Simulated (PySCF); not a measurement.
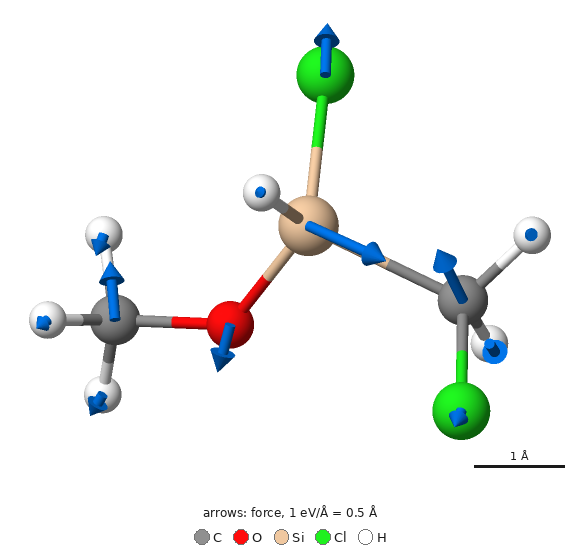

Starting geometry of C₂H₆Cl₂OSi with the computed forces as blue arrows. The picture is a ball-and-stick view, seen at a tilt.

The start comes from GFN2-xTB. Its atoms were then displaced at random by about 0.01 Å.

Method: PySCF 2.14.0, density-fitted response routines, PBE0-D3(BJ)/def2-SVP geometry optimisation, gas phase. 

### What follows when this structure is relaxed?

It isn't relaxed: the largest force vector, on the Si atom, is 2.35 eV/Å. The final displacements have little in common with the starting forces (cosine between the two patterns 0.13). An H atom moves most after the best rigid fit: 0.31 Å. Largest moves by element: H 0.31 Å, Cl 0.17 Å, O 0.16 Å, Si 0.09 Å, C 0.07 Å. Among the contacts that change: Cl–Si 2.007 → 2.074 Å, C–Si 1.919 → 1.870 Å, O–Si 1.601 → 1.643 Å, C–H 1.070 → 1.100 Å. Among the angles between lasting bonds that change: C–O–Si 130.8° → 126.4°, O–Si–C 103.0° → 107.2°, H–C–H 111.5° → 108.2°. Among other motions, groups turn about C–O by about 20°. The energy falls by 0.186 eV in 14 geometry steps. Cost: 98 s on 1 thread of Arm Neoverse V1, on a shared host.
